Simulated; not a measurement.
**CH5AsO (SMILES OC[AsH2]): density, localisation and related maps**

The calculation's input:

```
crystal:
  periodic: [false, false, false]
  atoms:
    - { symbol: O, position_ang: [-1.3681, 0.6575, -0.4441] }
    - { symbol: C, position_ang: [-0.1466, 0.6352, 0.1182] }
    - { symbol: As, position_ang: [0.9254, -0.6969, -0.8399] }
    - { symbol: H, position_ang: [-1.7927, -0.141, -0.2307] }
    - { symbol: H, position_ang: [-0.2132, 0.3689, 1.1801] }
    - { symbol: H, position_ang: [0.3453, 1.6459, 0.0271] }
    - { symbol: H, position_ang: [0.2388, -1.8885, -0.138] }
    - { symbol: H, position_ang: [2.1032, -0.6383, 0.2716] }
basis:
  gaussian: { orbitals: def2-SVP }
hamiltonian:
  xc: revpbe
  dispersion: d4
relax:
  f_tol: 0.015
  max_steps: 40
output:
  orbitals: {}
```

Command:

```sh
dft run input.yaml --threads 1 --pin off --max-ram 2048MiB --backend cpu --events-out ev --progress --plain --runs-dir out
```

The fields are those of the relaxed geometry.

Level of theory: RKS revPBE-D4/def2-SVP.

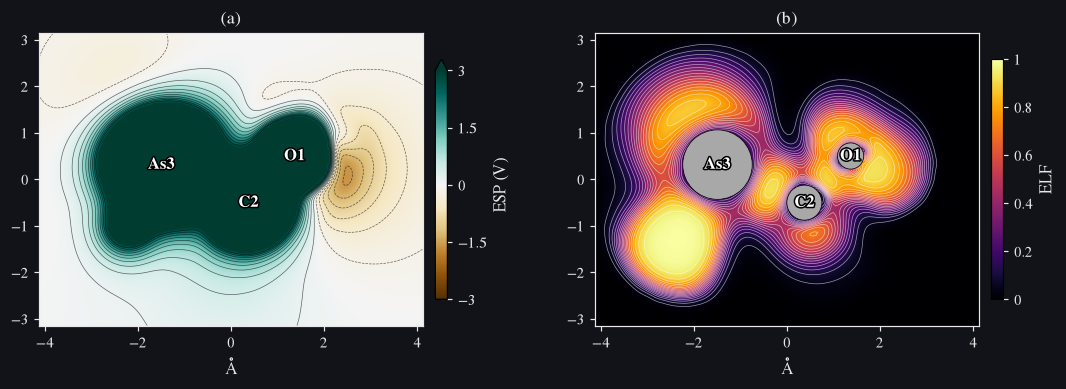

Figure 1. (a) electrostatic potential; (b) electron localisation function on the plane of atoms O1, C2 and As3. Grey discs cover the atomic cores in the ELF map.

Q: What do the fields say about this system?

A: The section cuts through O, C and As sites. C–O (1.41 Å): the ELF peaks at about 0.90 between the atoms (a shared but strongly polarised pair). C–As (2.04 Å): the ELF peaks at about 0.90 between the atoms: a shared electron pair. The ELF also peaks beside O1 and As3, away from the bonds: lone-pair regions. In this plane, outside the dense part of the molecule, the potential is most negative (−1.6 V) near O1.

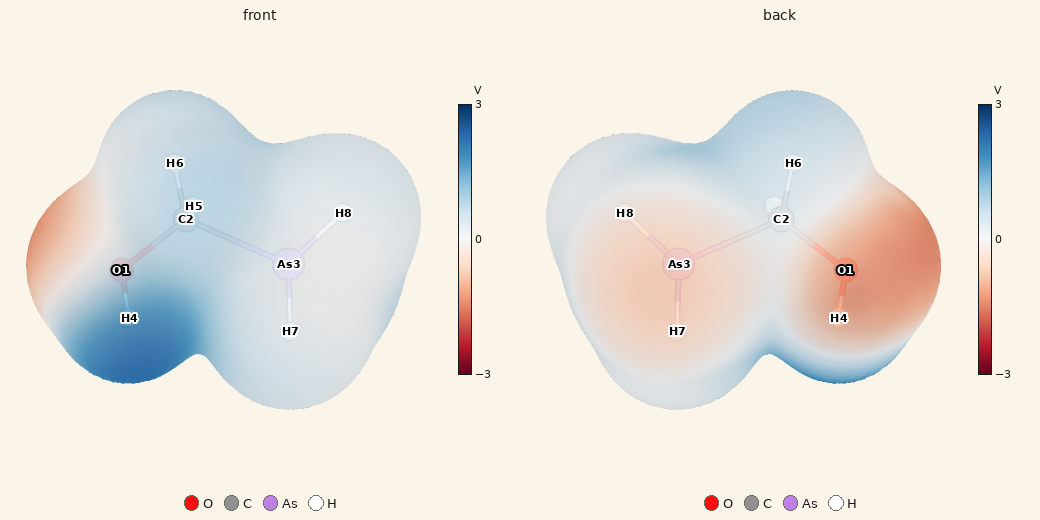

Figure 2. The electrostatic potential painted on the density surface at 0.002 e/bohr³, seen from the front and from behind; red is negative and blue positive.

Q: Describe the electrostatic potential map.

A: The most negative region (about −1.4 V, or −32 kcal/mol for a unit charge) lies over O1, the most positive (about +2.3 V, or +53 kcal/mol for a unit charge) over H4. O1 is a likely acceptor of a hydrogen bond.

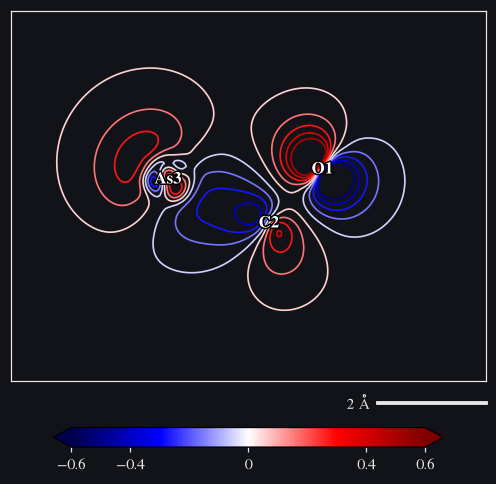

Figure 3. One frontier orbital on the plane of atoms O1, C2 and As3 (values in Å⁻³ᐟ²; the overall sign is arbitrary).

Q: Which orbital is it: HOMO or LUMO?

A: The HOMO, at −5.63 eV. Its weight (Hirshfeld) is mainly on O1 (about 35 %), As3 (about 35 %) and C2 (about 15 %).

Cost: the revPBE-D4/def2-SVP relaxation behind this (8 atoms in its input) took 33 s of wall time on one thread of Intel Xeon Platinum 8488C (Sapphire Rapids). The host was shared, and the program was a development build.
